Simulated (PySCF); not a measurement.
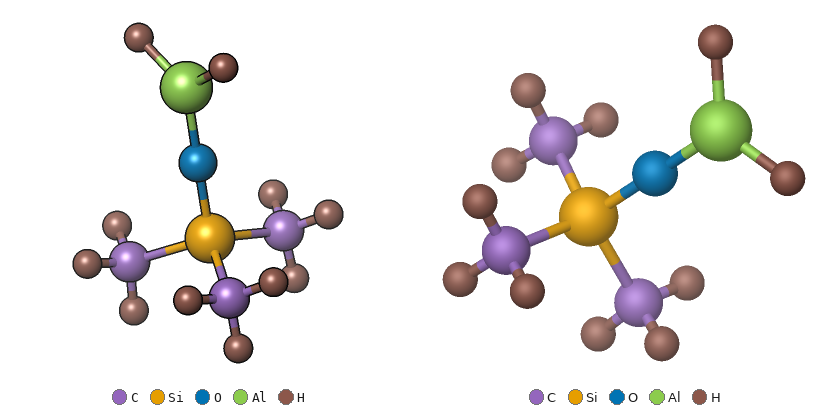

Both panels show the same species.

The geometry was computed by an optimisation with GFN2-xTB. No frequency run is at hand to confirm it as a minimum.

Question: What is the molecular formula?

Answer: C₃H₁₁AlOSi, 17 atoms: 3 carbon, 11 hydrogen, 1 aluminium, 1 oxygen and 1 silicon.

Question: Count the bonded pairs by element.

Answer: 9 C–H, 3 C–Si, 2 Al–H, 1 O–Si, 1 Al–O.

More results for the same structure follow; atom numbers are the same in all pictures, views and colours differ.

Symmetry

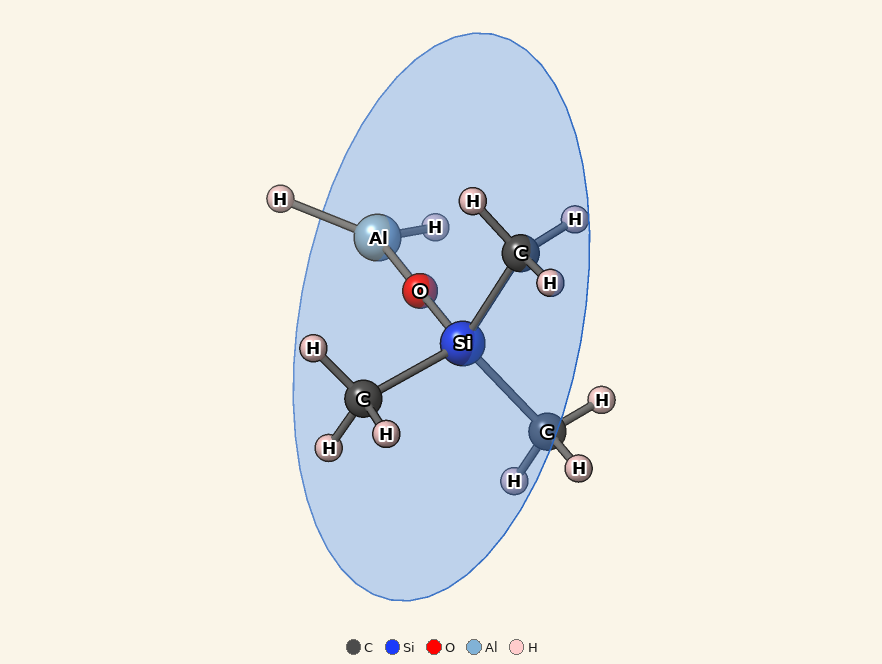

All proper rotation axes (lines) and mirror planes (discs) of the structure are drawn in. Atoms fade into the background with distance from the viewer. No frequency run is at hand to confirm it as a minimum.

Question: Name the symmetry elements and the point group.

Answer: It has 1 mirror plane. Point group Cs. The group has 2 operations. The geometry is achiral, and symmetry allows a dipole moment.

NMR shielding

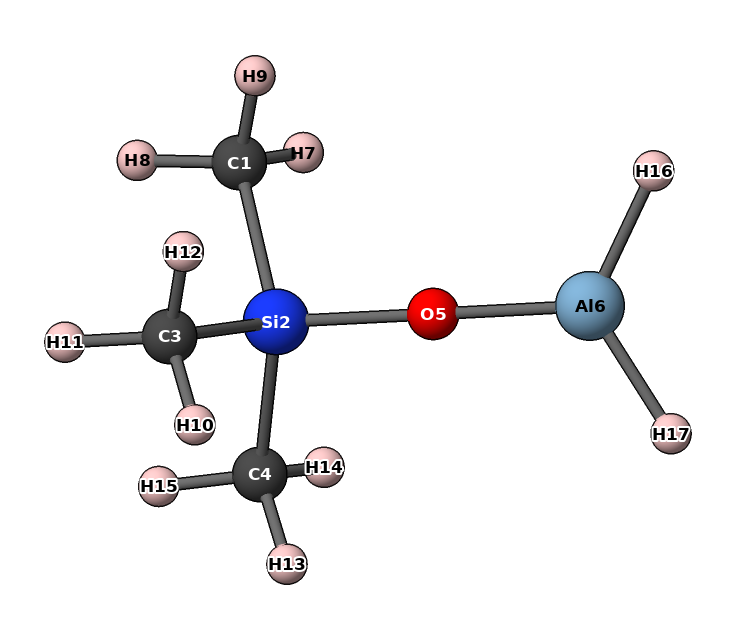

The questions are on isotropic NMR shieldings of the H atoms. No frequency run is at hand to confirm it as a minimum. Level of theory: GIAO PBE0/pcSseg-1 NMR shielding, non-relativistic, gas phase (PySCF 2.14.0).

Question: Which H atom is the most shielded (lowest chemical shift)?

Answer: H8, H15 (31.82 to 31.83 ppm).

Question: Which H atom is the least shielded (highest chemical shift)?

Answer: H16, H17 (27.18 to 27.19 ppm).

Question: How wide is the range of H shifts?

Answer: 4.65 ppm.

List the isotropic NMR shieldings of the H atoms.

```csv
atom,σ (ppm)
H7,31.44
H8,31.82
H9,31.33
H10,31.43
H11,31.79
H12,31.43
H13,31.33
H14,31.45
H15,31.83
H16,27.18
H17,27.19
```

Charges

The questions are on Mulliken charges. No frequency run is at hand to confirm it as a minimum. Method: PBE0/pcSseg-1, gas phase (PySCF 2.14.0).

Give the Mulliken charges atom by atom.

| atom | value (e) |
| --- | --- |
| C1 | −0.64 |
| Si2 | 1.13 |
| C3 | −0.64 |
| C4 | −0.64 |
| O5 | −0.82 |
| Al6 | 0.92 |
| H7 | 0.13 |
| H8 | 0.13 |
| H9 | 0.14 |
| H10 | 0.13 |
| H11 | 0.13 |
| H12 | 0.13 |
| H13 | 0.14 |
| H14 | 0.13 |
| H15 | 0.13 |
| H16 | −0.25 |
| H17 | −0.25 |

Bond orders

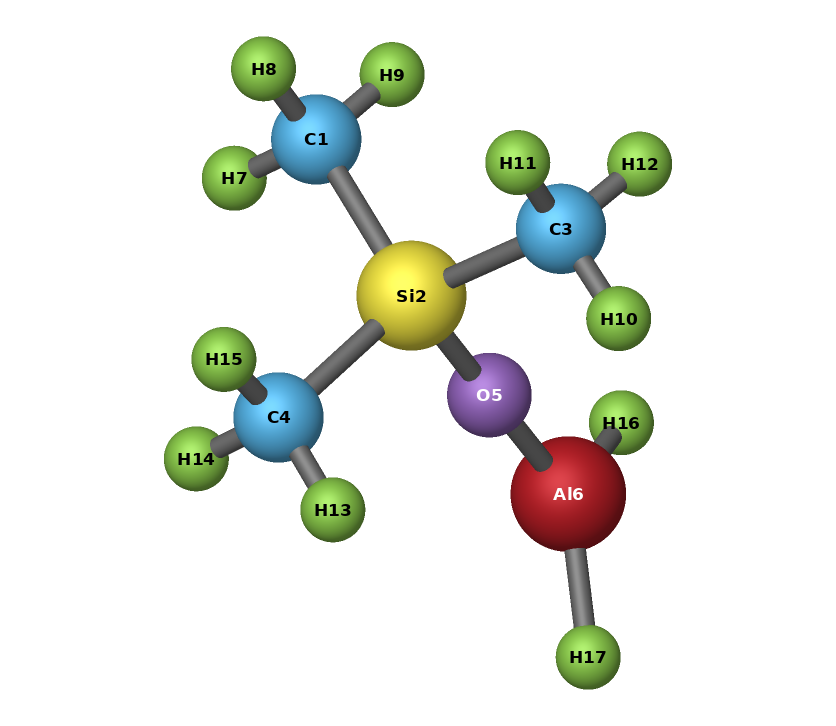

Every bond is drawn as one stick. No frequency run is at hand to confirm it as a minimum. Level of theory: PBE0/pcSseg-1 (PySCF 2.14.0).

List the Mayer bond orders of Si2–C3, C1–Si2, Si2–O5, C3–H11, C3–H10, C1–H9, C1–H7, C1–H8, O5–Al6, Al6–H16 (one bond of each equivalent set).

```
   bond  Mayer order  length (Å)
 Si2–C3         0.94       1.906
 C1–Si2         0.94       1.905
 Si2–O5         0.90       1.661
 C3–H11         0.95       1.086
 C3–H10         0.96       1.087
  C1–H9         0.96       1.086
  C1–H7         0.96       1.087
  C1–H8         0.95       1.085
 O5–Al6         0.93       1.661
Al6–H16         0.88       1.536
```

Mulliken values depend strongly on the basis set and can even reverse the polarity of a bond. The geometry is semi-empirical. Around Al, Si such bond lengths and angles can be off by a tenth of an ångström or more and by several degrees, and values that hang on the shape move with them.

Time and hardware: the PBE0/pcSseg-1 NMR shielding run behind this (17 atoms in its input) took 24 s of wall time on one thread (processor not recorded).
